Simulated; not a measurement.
## Br on Mo(100): change of the work function

Wanted: Δφ(θ) for Br/Mo(100), starting from the bridge site.

Program: an electronic-structure code. Level of theory: plane-wave DFT, PBE, built-in PAW. Results are calculated unless marked as measured.

**1. Starting point**

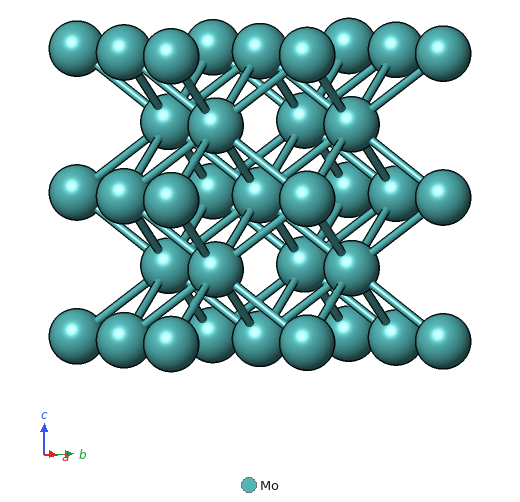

The starting structure, seen from the side, with the c axis up (molybdenum teal). 2×2×1 cells are drawn. Some periodic images of atoms are drawn too.

The cell holds 5 atoms: 5 Mo. Its edges and angles: a = 3.150 Å, b = 3.150 Å, c = 24.300 Å, α = 90.0°, β = 90.0°, γ = 90.0°. Vacuum lies along c.

**2. The clean slab**

The bare slab comes first, as the zero from which every change is counted. The two lowest layers are held at bulk places and the upper ones relax. The dipole correction removes the false field that a one-sided slab makes across the periodic vacuum, so each face gets a flat vacuum level of its own.

Input file input.yaml:

```yaml
crystal:
  lattice:
    - [3.15, 0.0, 0.0]
    - [0.0, 3.15, 0.0]
    - [0.0, 0.0, 24.3]
  atoms:
    - { symbol: Mo, position: [0.0, 0.0, 0.3703703704] }
    - { symbol: Mo, position: [0.5, 0.5, 0.4351851852] }
    - { symbol: Mo, position: [0.0, 0.0, 0.5] }
    - { symbol: Mo, position: [0.5, 0.5, 0.5648148148] }
    - { symbol: Mo, position: [0.0, 0.0, 0.6296296296] }
kpoints:
  mp_grid: { grid: [10, 10, 1] }
hamiltonian:
  xc: pbe
scf:
  occupations: { method: fermi_dirac, width: 0.1 }
  convergence: { dr2_threshold: 1.0e-08 }
efield:
  axis: 3
  dipole_correction: true
  ramp_position: 0.97
  ramp_width: 0.06
relax:
  f_tol: 0.02
  max_steps: 60
  constraints: [{ sites: [0, 1] }]
output:
  write_potential: true
  write_density: true
  volumetric_format: npy
```

Started as:

```
$ dft run input.yaml --threads 4 --pin off --max-ram 12288MiB --backend cpu --events-out ev --progress --plain --runs-dir out
```

Numbers of over 12 decimals in the logs are rounded to 6 here.

The log of the run:

```text
Engine: dft, x86_64-unknown-linux-gnu
Pseudopotentials: kind: paw
Pseudopotential: Mo, paw, valence charge 14, recommended cutoff 420 eV (normal), Mo.paw
Functional definition: PBE
  parameter kappa = 0.804
  parameter beta = 0.066725
  exchange = pbe_x(kappa = kappa, mu = beta*pi^2/3)
  correlation = pbe_c(beta = beta)
Crystal: 5 atoms, lattice volume = 241.117 Å³
Basis set: ecut = 420 eV, 4761 PW (Γ), exchange–correlation on 48×48×360 points (8 copies of the dense FFT grid, shifted against one another)
Bands: 42, of which v1, the nominal top of the filled ones, is band 35 counted from 1 (34 counted from 0)
Symmetry: 8 space group operations
k-points: 21 of 100
Non-local potential: Mo, projectors of the file, l = 0: 3, l = 1: 2, l = 2: 2, l = 3: 1
PAW form: soft (Blöchl's): semilocal exchange-correlation on the pseudo side does not see the compensation charge
PAW one-centre angular grid: Mo, 590 points (default); XC on 64 Gauss nodes
Initial density: superposition of atomic densities (neutral atoms: chi_scale 0, normalization atom), corrected by the library's trained network
Initial wavefunctions: pseudopotential atomic-orbital guess
Functional: x = pbe(κ = 0.804, μ = 0.219515), c = pbe(β = 0.066725)
SCF iter   1: F=—  HF=-24775.896446 eV  |F-HF|=—  |Δ(HF+E_count)|=         —  Δρ=7.96e-3  dr2=5.79e-1  ethr=1.77e-3  p=0.000 e·Å  D=1.79e-13 V/Å  ΔV_dip=-0.00 eV  dr2_dipole=1.33e-8  V_vac-E_F(+/−)=4.02/4.02 eV  ⟨swp⟩=8.5  Hψ=4171  notcnv=0
efield: sawtooth ramp at fractional position 0.9700 (set: `efield.ramp_position`, or a place that a band, a saddle search or an elastic batch's reference lends), width 0.0600; the density the first Hamiltonian is built on has a dipole p = 0.000 e·Å; the dipole correction subtracts the counter field D = 1.79e-13 V/Å, which shifts the + side's vacuum level by -0.00 eV against the − side's; the planar-averaged density in the ramp window peaks in size at 8.8e-6 e/Å³
preconditioner: auto → LDOS  [metal: Δε(μ)=0.010 eV  Ē_g=3.489 eV  σ=0.100 eV  W_gap=0.03  n_scr=44 (ndim 8)  ℏωp=13.1 eV  f_vac=0.585  D(μ)=7.62/eV (n_scr^D=62)  β→1.0]
SCF iter   2: F=—  HF=-24775.865441 eV  |F-HF|=—  |Δ(HF+E_count)|=   3.10e-2  Δρ=3.98e-3  dr2=7.06e-2  ethr=8.27e-4  p=-0.000 e·Å  D=-1.97e-6 V/Å  ΔV_dip=0.00 eV  dr2_dipole=3.25e-8  V_vac-E_F(+/−)=3.96/3.96 eV  ⟨swp⟩=2.1  Hψ=1189  notcnv=0
SCF iter   3: F=—  HF=-24775.861367 eV  |F-HF|=—  |Δ(HF+E_count)|=   4.07e-3  Δρ=1.53e-3  dr2=1.08e-2  ethr=1.01e-4  p=-0.000 e·Å  D=-1.78e-6 V/Å  ΔV_dip=0.00 eV  dr2_dipole=7.75e-10  V_vac-E_F(+/−)=3.96/3.96 eV  ⟨swp⟩=2.0  Hψ=1276  notcnv=0
SCF iter   4: F=—  HF=-24775.860733 eV  |F-HF|=—  |Δ(HF+E_count)|=   6.33e-4  Δρ=3.16e-4  dr2=7.11e-4  ethr=1.54e-5  p=-0.000 e·Å  D=-9.45e-7 V/Å  ΔV_dip=0.00 eV  dr2_dipole=1.72e-13  V_vac-E_F(+/−)=3.97/3.97 eV  ⟨swp⟩=2.2  Hψ=1152  notcnv=0
SCF iter   5: F=—  HF=-24775.860760 eV  |F-HF|=—  |Δ(HF+E_count)|=   2.65e-5  Δρ=9.32e-5  dr2=3.12e-5  ethr=1.02e-6  p=-0.000 e·Å  D=-5.12e-7 V/Å  ΔV_dip=0.00 eV  dr2_dipole=1.14e-13  V_vac-E_F(+/−)=3.97/3.97 eV  ⟨swp⟩=2.2  Hψ=1159  notcnv=0
SCF iter   6: F=—  HF=-24775.860790 eV  |F-HF|=—  |Δ(HF+E_count)|=   3.06e-5  Δρ=3.51e-5  dr2=4.28e-6  ethr=4.45e-8  p=-0.000 e·Å  D=-1.94e-7 V/Å  ΔV_dip=0.00 eV  dr2_dipole=9.63e-13  V_vac-E_F(+/−)=3.97/3.97 eV  ⟨swp⟩=2.5  Hψ=1330  notcnv=0
SCF iter   7: F=—  HF=-24775.861109 eV  |F-HF|=—  |Δ(HF+E_count)|=   3.19e-4  Δρ=1.21e-5  dr2=1.27e-6  ethr=6.11e-9  p=-0.000 e·Å  D=-8.39e-8 V/Å  ΔV_dip=0.00 eV  dr2_dipole=4.57e-12  V_vac-E_F(+/−)=3.97/3.97 eV  ⟨swp⟩=2.4  Hψ=1474  notcnv=0
SCF iter   8: F=—  HF=-24775.861110 eV  |F-HF|=—  |Δ(HF+E_count)|=   5.38e-7  Δρ=3.87e-6  dr2=7.60e-8  ethr=1.81e-9  p=-0.000 e·Å  D=-4.11e-8 V/Å  ΔV_dip=0.00 eV  dr2_dipole=4.30e-16  V_vac-E_F(+/−)=3.97/3.97 eV  ⟨swp⟩=2.4  Hψ=1373  notcnv=0
SCF iter   9: F=—  HF=-24775.861110 eV  |F-HF|=—  |Δ(HF+E_count)|=   1.23e-7  Δρ=1.46e-6  dr2=1.25e-8  ethr=1.43e-11  p=-0.000 e·Å  D=-2.76e-8 V/Å  ΔV_dip=0.00 eV  dr2_dipole=2.09e-12  V_vac-E_F(+/−)=3.97/3.97 eV  ⟨swp⟩=11.0  Hψ=6623  notcnv=0
SCF iter  10: F=-24775.861110 eV  HF=-24775.861110 eV  |F-HF|=1.40e-9  |Δ(HF+E_count)|=   8.33e-9  Δρ=6.26e-7  dr2=2.95e-9  ethr=1.43e-11  p=-0.000 e·Å  D=-1.94e-9 V/Å  ΔV_dip=0.00 eV  dr2_dipole=5.17e-14  V_vac-E_F(+/−)=3.97/3.97 eV  ⟨swp⟩=9.7  Hψ=5885  notcnv=0
SCF 1 converged in 10 iterations: F = -24775.861110 eV  dr2 = 2.95e-9
  greatest PAW one-centre occupation: 0.998 electrons in one spin orbital (limit 2), on the Mo atom at site 0 (counted from 0), in its partial waves of l = 0
relax step   1: F+E_penalty+E_count = -24775.86111004 eV  Δ(F+E_penalty+E_count) = +0.000e0 eV  max|allowed force component| = 1.258e0 eV/Å  Δτ_max = 0.0000 Å  (10 SCF iters, accepted)
Initial density: handed on by an earlier stage of this run
Initial wavefunctions: those handed on with the density
iter 1 solved again at ethr=2.37e-3 eV; its pass at ethr=3.10e-3 eV (dr2=1.66e0 eV) is discarded
SCF iter   1: F=—  HF=-24775.979125 eV  |F-HF|=—  |Δ(HF+E_count)|=         —  Δρ=1.17e-2  dr2=2.03e0  ethr=2.37e-3  p=-0.000 e·Å  D=-4.11e-7 V/Å  ΔV_dip=0.00 eV  dr2_dipole=5.84e-1  V_vac-E_F(+/−)=4.00/4.00 eV  ⟨swp⟩=1.1  Hψ=3340  notcnv=0
efield: sawtooth ramp at fractional position 0.9700 (set: `efield.ramp_position`, or a place that a band, a saddle search or an elastic batch's reference lends), width 0.0600; the density the first Hamiltonian is built on has a dipole p = -0.000 e·Å; the dipole correction subtracts the counter field D = -4.11e-7 V/Å, which shifts the + side's vacuum level by +0.00 eV against the − side's; the planar-averaged density in the ramp window peaks in size at 1.8e-6 e/Å³
preconditioner: auto → LDOS  [metal: Δε(μ)=0.005 eV  Ē_g=3.639 eV  σ=0.100 eV  W_gap=0.01  n_scr=44 (ndim 8)  ℏωp=13.1 eV  f_vac=0.593  D(μ)=6.70/eV (n_scr^D=44)  β→1.0]
SCF iter   2: F=—  HF=-24775.937709 eV  |F-HF|=—  |Δ(HF+E_count)|=   4.14e-2  Δρ=5.66e-3  dr2=1.87e-1  ethr=2.37e-3  p=0.000 e·Å  D=1.73e-4 V/Å  ΔV_dip=-0.00 eV  dr2_dipole=6.37e-3  V_vac-E_F(+/−)=3.96/3.96 eV  ⟨swp⟩=2.5  Hψ=1354  notcnv=0
SCF iter   3: F=—  HF=-24775.931871 eV  |F-HF|=—  |Δ(HF+E_count)|=   5.84e-3  Δρ=4.14e-3  dr2=1.12e-1  ethr=2.67e-4  p=-0.000 e·Å  D=-6.70e-6 V/Å  ΔV_dip=0.00 eV  dr2_dipole=1.00e-3  V_vac-E_F(+/−)=3.97/3.97 eV  ⟨swp⟩=2.5  Hψ=1601  notcnv=0
SCF iter   4: F=—  HF=-24775.923093 eV  |F-HF|=—  |Δ(HF+E_count)|=   8.78e-3  Δρ=1.44e-3  dr2=1.58e-2  ethr=1.60e-4  p=0.000 e·Å  D=3.04e-4 V/Å  ΔV_dip=-0.01 eV  dr2_dipole=3.72e-4  V_vac-E_F(+/−)=3.96/3.97 eV  ⟨swp⟩=2.1  Hψ=1126  notcnv=0
[...]
SCF iter   7: F=—  HF=-24775.989979 eV  |F-HF|=—  |Δ(HF+E_count)|=   3.11e-4  Δρ=1.23e-5  dr2=1.13e-6  ethr=5.41e-9  p=0.005 e·Å  D=3.99e-3 V/Å  ΔV_dip=-0.10 eV  dr2_dipole=1.50e-7  V_vac-E_F(+/−)=3.89/3.99 eV  ⟨swp⟩=2.3  Hψ=1363  notcnv=0
SCF iter   8: F=—  HF=-24775.989979 eV  |F-HF|=—  |Δ(HF+E_count)|=   1.03e-7  Δρ=4.39e-6  dr2=1.67e-7  ethr=1.61e-9  p=0.005 e·Å  D=3.88e-3 V/Å  ΔV_dip=-0.09 eV  dr2_dipole=3.27e-9  V_vac-E_F(+/−)=3.90/3.99 eV  ⟨swp⟩=2.3  Hψ=1273  notcnv=0
SCF iter   9: F=—  HF=-24775.989979 eV  |F-HF|=—  |Δ(HF+E_count)|=   2.14e-8  Δρ=2.00e-6  dr2=2.98e-8  ethr=2.39e-10  p=0.005 e·Å  D=3.85e-3 V/Å  ΔV_dip=-0.09 eV  dr2_dipole=8.06e-10  V_vac-E_F(+/−)=3.90/3.99 eV  ⟨swp⟩=2.6  Hψ=1353  notcnv=0
SCF iter  10: F=-24775.989979 eV  HF=-24775.989979 eV  |F-HF|=1.01e-9  |Δ(HF+E_count)|=   1.71e-8  Δρ=6.72e-7  dr2=2.59e-9  ethr=1.43e-11  p=0.005 e·Å  D=3.84e-3 V/Å  ΔV_dip=-0.09 eV  dr2_dipole=6.25e-10  V_vac-E_F(+/−)=3.90/3.99 eV  ⟨swp⟩=10.0  Hψ=6328  notcnv=0
SCF 3 converged in 10 iterations: F = -24775.989979 eV  dr2 = 2.59e-9
relax step   3: F+E_penalty+E_count = -24775.98997880 eV  Δ(F+E_penalty+E_count) = -6.816e-2 eV  max|allowed force component| = 1.330e-1 eV/Å  Δτ_max = 0.0753 Å  (10 SCF iters, accepted)
[...]
relax step   4: F+E_penalty+E_count = -24775.99113232 eV  Δ(F+E_penalty+E_count) = -1.154e-3 eV  max|allowed force component| = 7.397e-2 eV/Å  Δτ_max = 0.0448 Å  (10 SCF iters, accepted)
SCF iter   1: F=—  HF=-24775.993319 eV  |F-HF|=—  |Δ(HF+E_count)|=         —  Δρ=1.89e-3  dr2=5.69e-2  ethr=8.38e-4  p=0.005 e·Å  D=3.92e-3 V/Å  ΔV_dip=-0.10 eV  dr2_dipole=1.53e-2  V_vac-E_F(+/−)=3.89/3.99 eV  ⟨swp⟩=2.0  Hψ=1318  notcnv=0
efield: sawtooth ramp at fractional position 0.9700 (set: `efield.ramp_position`, or a place that a band, a saddle search or an elastic batch's reference lends), width 0.0600; the density the first Hamiltonian is built on has a dipole p = 0.005 e·Å; the dipole correction subtracts the counter field D = 3.92e-3 V/Å, which shifts the + side's vacuum level by -0.10 eV against the − side's; the planar-averaged density in the ramp window peaks in size at 6.0e-7 e/Å³
preconditioner: auto → LDOS  [metal: Δε(μ)=0.021 eV  Ē_g=3.591 eV  σ=0.100 eV  W_gap=0.05  n_scr=44 (ndim 8)  ℏωp=13.1 eV  f_vac=0.591  D(μ)=7.33/eV (n_scr^D=54)  β→1.0]
SCF iter   2: F=—  HF=-24775.992261 eV  |F-HF|=—  |Δ(HF+E_count)|=   1.06e-3  Δρ=7.92e-4  dr2=5.94e-3  ethr=8.12e-5  p=0.006 e·Å  D=4.33e-3 V/Å  ΔV_dip=-0.11 eV  dr2_dipole=8.14e-4  V_vac-E_F(+/−)=3.88/3.99 eV  ⟨swp⟩=1.1  Hψ=1052  notcnv=0
SCF iter   3: F=—  HF=-24775.992178 eV  |F-HF|=—  |Δ(HF+E_count)|=   8.34e-5  Δρ=7.74e-4  dr2=3.70e-3  ethr=8.48e-6  p=0.006 e·Å  D=4.15e-3 V/Å  ΔV_dip=-0.10 eV  dr2_dipole=5.37e-5  V_vac-E_F(+/−)=3.89/3.99 eV  ⟨swp⟩=2.6  Hψ=1457  notcnv=0
SCF iter   4: F=—  HF=-24775.991881 eV  |F-HF|=—  |Δ(HF+E_count)|=   2.97e-4  Δρ=1.19e-4  dr2=7.40e-5  ethr=5.28e-6  p=0.006 e·Å  D=4.14e-3 V/Å  ΔV_dip=-0.10 eV  dr2_dipole=2.31e-8  V_vac-E_F(+/−)=3.89/3.99 eV  ⟨swp⟩=2.2  Hψ=1129  notcnv=0
SCF iter   5: F=—  HF=-24775.991879 eV  |F-HF|=—  |Δ(HF+E_count)|=   1.94e-6  Δρ=2.70e-5  dr2=3.87e-6  ethr=1.06e-7  p=0.005 e·Å  D=4.06e-3 V/Å  ΔV_dip=-0.10 eV  dr2_dipole=7.70e-10  V_vac-E_F(+/−)=3.89/3.99 eV  ⟨swp⟩=2.7  Hψ=1339  notcnv=0
SCF iter   6: F=—  HF=-24775.992197 eV  |F-HF|=—  |Δ(HF+E_count)|=   3.18e-4  Δρ=8.43e-6  dr2=3.97e-7  ethr=5.53e-9  p=0.005 e·Å  D=3.98e-3 V/Å  ΔV_dip=-0.10 eV  dr2_dipole=4.16e-8  V_vac-E_F(+/−)=3.89/3.99 eV  ⟨swp⟩=2.5  Hψ=1459  notcnv=0
SCF iter   7: F=—  HF=-24775.992197 eV  |F-HF|=—  |Δ(HF+E_count)|=   2.16e-7  Δρ=4.88e-6  dr2=1.79e-7  ethr=5.68e-10  p=0.005 e·Å  D=3.91e-3 V/Å  ΔV_dip=-0.10 eV  dr2_dipole=1.47e-8  V_vac-E_F(+/−)=3.89/3.99 eV  ⟨swp⟩=2.8  Hψ=1651  notcnv=0
SCF iter   8: F=—  HF=-24775.992197 eV  |F-HF|=—  |Δ(HF+E_count)|=   1.89e-8  Δρ=1.42e-6  dr2=1.19e-8  ethr=2.55e-10  p=0.005 e·Å  D=3.88e-3 V/Å  ΔV_dip=-0.09 eV  dr2_dipole=1.76e-11  V_vac-E_F(+/−)=3.90/3.99 eV  ⟨swp⟩=2.4  Hψ=1339  notcnv=0
SCF iter   9: F=-24775.992197 eV  HF=-24775.992197 eV  |F-HF|=4.44e-10  |Δ(HF+E_count)|=   9.29e-9  Δρ=5.59e-7  dr2=2.80e-9  ethr=1.43e-11  p=0.005 e·Å  D=3.86e-3 V/Å  ΔV_dip=-0.09 eV  dr2_dipole=3.55e-12  V_vac-E_F(+/−)=3.90/3.99 eV  ⟨swp⟩=9.6  Hψ=6218  notcnv=0
SCF 5 converged in 9 iterations: F = -24775.992197 eV  dr2 = 2.80e-9
relax step   5: F+E_penalty+E_count = -24775.99219688 eV  Δ(F+E_penalty+E_count) = -1.065e-3 eV  max|allowed force component| = 2.880e-3 eV/Å  Δτ_max = 0.0189 Å  (9 SCF iters, accepted)
NSCF: frozen V_eff on 21 k-points
the band table was solved once a step of the walk had ended and its energy, with any forces and stress, was formed, with the checks that follow a solve (4079 applications of the Hamiltonian). They found nothing against the state; the energy, forces and stress were not computed again (output.eigenvalues in the input reference)
WARN: The output density's exchange-correlation potential varies sharply where the density is thin. Do not read a vacuum level from v_tot or v_xc, or from such a field of the output density. On a cell that repeats whose density bears no net charge and no dipole along the vacuum's axis use v_es (v_loc + v_h of the components); under efield.dipole_correction with no amplitude use v_es + v_field, which holds any externa [...]
SCF converged after 9 iterations
Free energy (F): -24775.992197 eV
Harris-Foulkes:  -24775.992197 eV  (|F-HF|=4.44e-10)
Internal energy: -24775.766168 eV  (E = F + TS)
E sigma→0 (E₀):  -24775.879182 eV
Entropy (-TS):   -0.226029 eV (-45.206 meV/atom)
Fermi energy:    4.231401 eV
Dipole field:    D = 0.003862 V/Å  (p = 0.005146 e·Å, saw-weighted, corrected)
Work function:   Φ+ = 3.8960 eV   Φ− = 3.9899 eV
Levels:          The Fermi level and band energies are counted from a zero that moves with the ramp; work functions are not
--- Per-component energies (eV) ---
  E_band       = -1435.687098
  E_kinetic    = 2198.460836
  E_local      = -88403.848421  (includes V_loc(G=0)·N_el)
  E_nonlocal   = 718.411368
  E_hartree    = 42955.055604
  E_xc         = -912.031080
  E_vxc        = -1137.644111  (∫ρ·V_xc dr)
  E_paw        = -16007.338040  (= ΣΔE_a)
  E_vpaw       = -721.196468  (= ΣTr[D̂ρ^β])
  E_aug_tail   = 0.000214  (compensation charges beyond the density's cutoff)
  E_efield     = 0.000010  (sawtooth field / dipole correction)
  E_vefield    = 0.007420  (∫n·V_field dr)
  E_ewald      = 34675.523343
  E_smearing   = -0.226029  (= −TS)
  E_closure    = -0.000000  (closes the sum)
  Σ components = -24775.992197   (vs F -24775.992197, Δ=0.00e0)
--- Forces (eV/Å), atoms counted from 1 ---
  atom   1  Mo     0.00000000     0.00000000     1.03581006
  atom   2  Mo    -0.00000000     0.00000000    -1.03138642
  atom   3  Mo     0.00000000     0.00000000    -0.00086031
  atom   4  Mo    -0.00000000     0.00000000    -0.00067844
  atom   5  Mo    -0.00000000     0.00000000    -0.00288035
  max |Σ_I F_I| component: 4.55e-6 eV/Å
--- Band table (eV; the first three rows and the last of 21) ---
  k-point 0: bands = [... 31 lower, 3.4378, 3.4378, 3.9393, 4.0772, 4.1522, 4.1643, 4.1643, 4.2014, ... 3 higher]
  k-point 1: bands = [... 31 lower, 3.4407, 3.5693, 3.6894, 3.7174, 4.1919, 4.3343, 4.6194, 4.8258, ... 3 higher]
  k-point 2: bands = [... 31 lower, 3.1462, 3.4134, 3.4406, 3.5596, 4.5981, 4.7522, 4.8625, 4.9135, ... 3 higher]
  k-point 20: bands = [... 31 lower, 3.5901, 3.5901, 5.6610, 5.7593, 6.0472, 6.0472, 6.2075, 6.3636, ... 3 higher]
--- Relaxed structure (5 steps of the walk, 5 accepted, 0 SCFs on fresh bases) ---
  F+E_penalty+E_count = -24775.99219688 eV   max|allowed force component| = 2.880e-3 eV/Å
  atoms:
    - { symbol: Mo, position: [0.0, 0.0, 0.3703703704] }
    - { symbol: Mo, position: [0.5, 0.5, 0.4351851852] }
    - { symbol: Mo, position: [0, 0.0, 0.498811] }
    - { symbol: Mo, position: [0.5, 0.5, 0.566478] }
    - { symbol: Mo, position: [0, 0.0, 0.623523] }
```

It took 29 s on 4 threads of Intel Xeon Platinum 8259CL at 2.50GHz (Skylake/Cascade Lake), shared host; peak memory 0.7 GiB; 1.8 min of CPU time.

Relaxation path:

| step | energy less that of the first step (eV) | largest force component (eV/Å) |
| --- | --- | --- |
| 1 | 0.0000 | 1.2580 |
| 2 | -0.0607 | 1.1238 |
| 3 | -0.1289 | 0.1330 |
| 4 | -0.1300 | 0.0740 |
| 5 | -0.1311 | 0.0029 |

The run keeps the 8 symmetry operations that it works with, so distortions that break them were not tested.

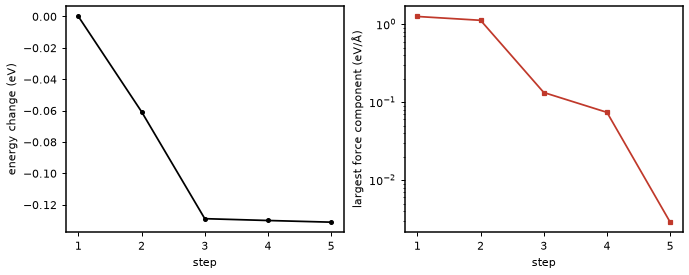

Energy and largest force along the relaxation.

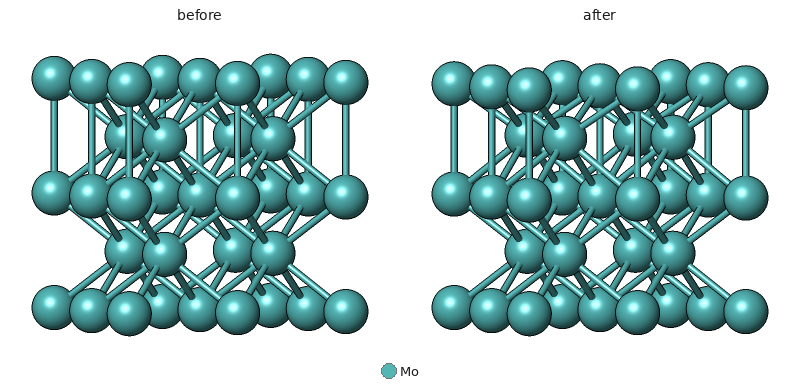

The structure before and after the relaxation, drawn at the same scale.

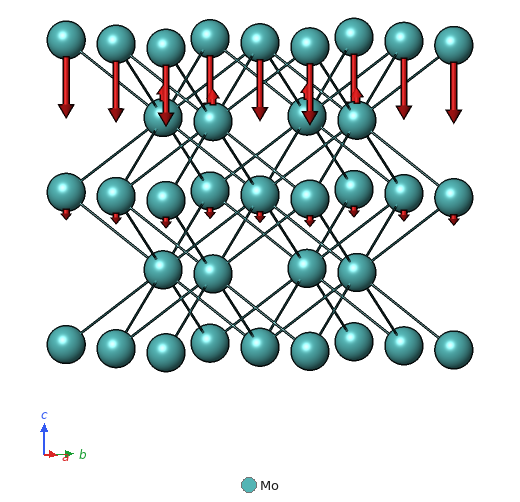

Displacements in the relaxation, exaggerated; the longest in the cell stands for 0.15 Å. 2×2×1 cells are drawn. Some periodic images of atoms are drawn too.

The atoms that moved most (Å):

| atom | dx | dy | dz | length |
| --- | --- | --- | --- | --- |
| Mo5 | 0.000 | 0.000 | -0.148 | 0.148 |
| Mo4 | 0.000 | 0.000 | 0.040 | 0.040 |
| Mo3 | 0.000 | 0.000 | -0.029 | 0.029 |

Numbers from this step:

```yaml
energy_at_zero_smearing: -24775.8792 eV
work_function_upper_face: 3.896 eV
work_function_lower_face: 3.990 eV
dipole_along_the_normal: 0.005146 e·Å
step_between_the_vacuum_levels: -0.09384 eV
```

Running mean over 1.575 Å of the planar mean; the ramp of the sawtooth is left out. Table of electron's electrostatic potential energy less the Fermi level by z:

| z (Å) | electron's electrostatic potential energy less the Fermi level (eV) |
| --- | --- |
| 4 | 3.99 |
| 6 | 3.90 |
| 8 | -2.54 |
| 10 | -12.5 |
| 12 | -12.9 |
| 14 | -14.0 |
| 16 | -4.27 |
| 18 | 3.78 |
| 20 | 3.89 |

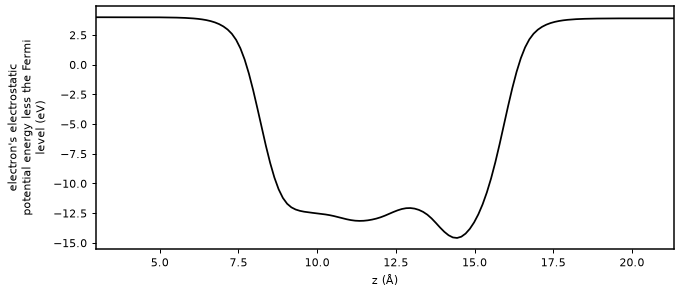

Electron's electrostatic potential energy less the Fermi level, plotted against z.

The relaxation took 5 steps and lowered the energy by 0.13 eV; the largest force on the free atoms ends at 0.0029 eV/Å.

The work function of the upper face is 3.90 eV.

(Part 1 of 5 ends here.)

[Logs are printed without paths, hosts, clocks, repeated set-up lines and the standing remarks that a program may print on its own settings, such as how far it seeks lower states.]

[Hosts, paths, dates, database ids (printed as entryN), source tags and the programs' standing remarks are cut or masked in the printed files.]

[Maps of the electrostatic potential energy from the program leave out the sawtooth potential of an applied field or a dipole correction, so their vacuum need not be flat; planar profiles and work functions include it.]
